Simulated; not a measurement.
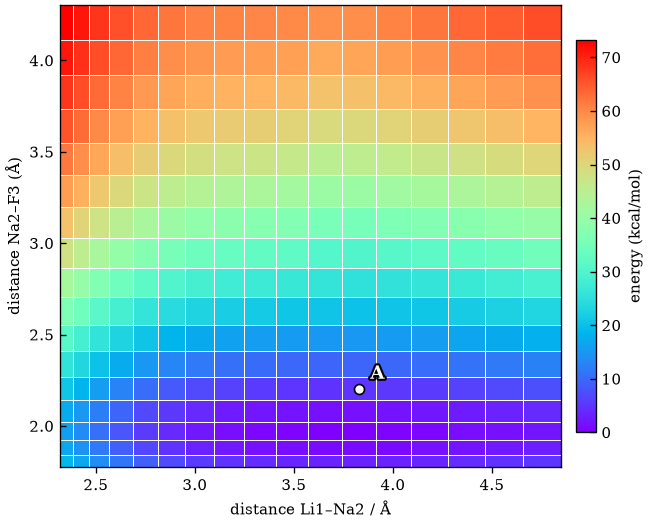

The system Li + NaF, spin multiplicity 2. Coordinates scanned: (1) distance Li1–Na2; (2) distance Na2–F3. Nothing is relaxed (the angle Li1–Na2–F3 is fixed at 180 degrees). The scan uses a 17 × 17 grid. Points are written as (first, second). All energies are given in kcal/mol relative to the lowest grid point. The D4 coefficients can switch as the alkali atoms part, which puts small steps into the map. Level of theory: UKS PBE0-D4/def2-SVPD.

Drawn: one coloured cell a grid point, the point A.

Question: Which way does the force act at A, and how strong is it?

Answer: A, at (3.827 Å, 2.204 Å), is not a stationary point. The computed force is 1.2 kcal/mol for each Å towards smaller values of distance Li1–Na2 and 32 kcal/mol for each Å towards smaller values of distance Na2–F3.

The run behind this (3 atoms in its input) took 27 min of wall time on one thread of Arm Neoverse V2. The host was shared with other jobs. The program was a development build.
